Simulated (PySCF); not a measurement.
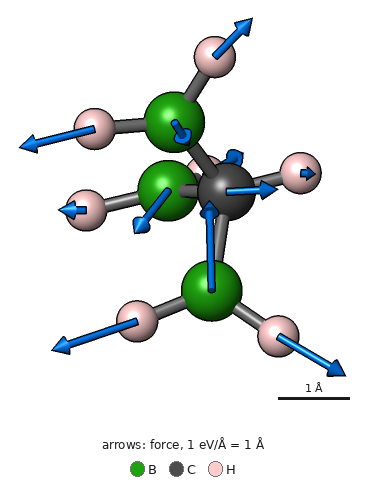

Starting geometry of CH7B3 with the computed forces as blue arrows. A ball-and-stick model, seen from a free direction.

The start comes from GFN2-xTB. Its atoms were then displaced at random by about 0.01 Å.

Theory: PBE0-D3(BJ)/def2-SVP geometry optimisation, gas phase (PySCF 2.14.0, density-fitted response routines). 

What follows when this structure is relaxed?

It isn't relaxed: the largest force vector, on a B atom, is 1.64 eV/Å. The final displacements follow the starting forces only in part (cosine between the two patterns 0.32). After 6 geometry steps the energy has fallen by 0.213 eV. The atom that moves furthest after the best rigid fit is an H atom (0.18 Å). Largest moves by element: H 0.18 Å, C 0.13 Å, B 0.09 Å. Near-neighbour distances that change, for instance: B–H 1.158 → 1.206 Å, B–H 1.178 → 1.209 Å, B–C 1.567 → 1.547 Å. Bond angles that change, for instance: B–C–B 107.5° → 99.1°, B–C–H 112.7° → 118.6°, B–C–B 104.3° → 98.9°. The run took 15 s on 1 thread of Arm Neoverse V2 (shared host).
